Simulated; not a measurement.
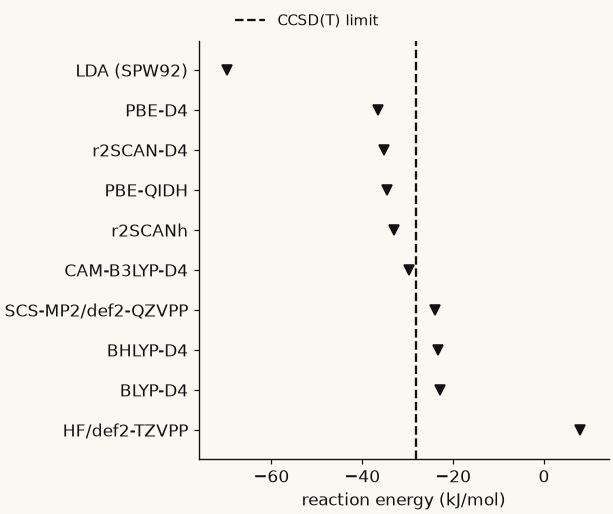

Electronic reaction energy of C₂H₇B (CBC) + H₂O (O) → C₂H₉BO (C[BH-](C)[OH2+]) (SMILES in brackets) at several levels (functionals in def2-TZVPP unless a basis is named), isolated molecules at PBE0-D4 triple-zeta geometries, minima by their frequencies, no zero-point or thermal terms. The line is frozen-core CCSD(T) at the basis limit (MP2 extrapolated from triple and quadruple zeta, plus CCSD(T) less MP2 in a smaller set). PBE-QIDH holds a correlation term that converges slowly with the basis, so part of the distance to the limit is basis error. No dispersion term is added to PBE-QIDH and r2SCANh. The distance of SCS-MP2/def2-QZVPP to the limit includes basis error. The limit lies 5.4 kJ/mol from CCSD(T)/def2-TZVPP, so the line itself is uncertain by a part of that.

### Which level comes closest to the line (CCSD(T) limit), and which misses most?

Closest CAM-B3LYP-D4 (−29.7 kJ/mol), against −28.1 kJ/mol; farthest LDA (SPW92) (−69.7 kJ/mol).

### What range do the values span, the line included?

From −69.7 kJ/mol (LDA (SPW92)) to 8.0 kJ/mol (HF/def2-TZVPP).
